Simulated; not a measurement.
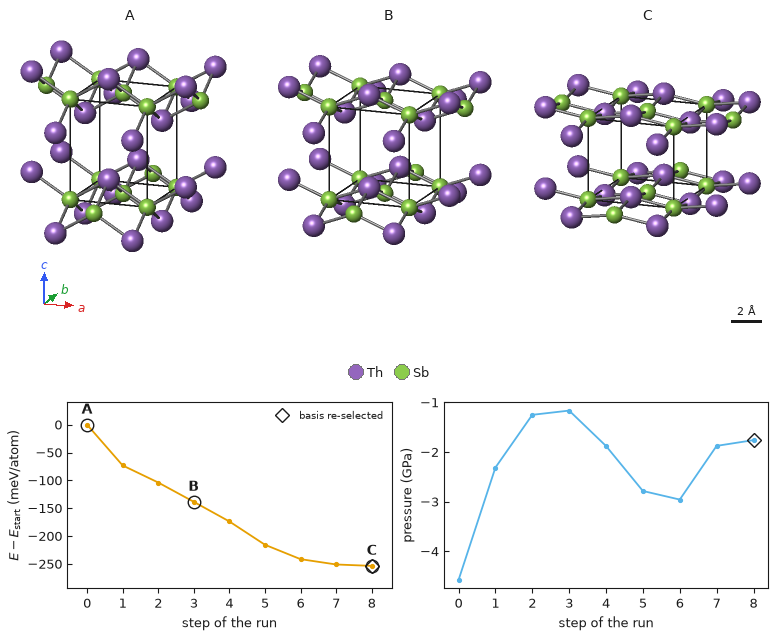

Frames of a relaxation of crystalline ThSb (built on the PbO type) (coarse preliminary run), marked on the history of the run. Style: ball-and-stick. Shown: the cell of the calculation, slightly off an axis.

All numbers below come from DFT PBE, scalar-relativistic, plane waves, PAW. (plane-wave cutoff 420 eV; k-point mesh 4 × 4 × 4; occupations gaussian; smearing width 0.05 eV; no spin polarisation; cell relaxed at fixed volume; force threshold 0.04 eV/Å; at most 40 steps)

> What happens along the run?

The largest moves relative to the cell, 0.87 Å, are those of Th atoms. Sb stays in place. The drawn cell changes at constant volume: a = b 5.539 → 6.155 Å (+11.1 %), c 6.980 → 5.652 Å (−19.0 %). Among the contacts that change: Sb–Th 3.225 → 3.113 Å. Bond angles that change, for instance: Th–Sb–Th 118.3° → 162.7°, Sb–Th–Sb 118.3° → 162.7°, Th–Sb–Th 105.2° → 91.3°. The space group stays P4/nmm (No. 129). Over 7 accepted moves (8 points after the start) the energy falls by 253 meV per atom. The largest force component goes from 1 to 0.031 eV/Å. Pressure: −4.58 GPa at the start and −1.76 GPa at the end. At 1 point the geometry stayed and the basis and grid were re-selected for the new cell (energy shift of 2.5 meV per atom at most each time). The run took 63 s on 2 threads of Arm Neoverse V1, with other jobs on the host, peak memory 0.54 GiB. From step 0 to 3: Th atoms move most (0.42 Å), energy −138 meV per atom. From step 3 to 8: Th atoms move most (0.50 Å), energy −115 meV per atom.
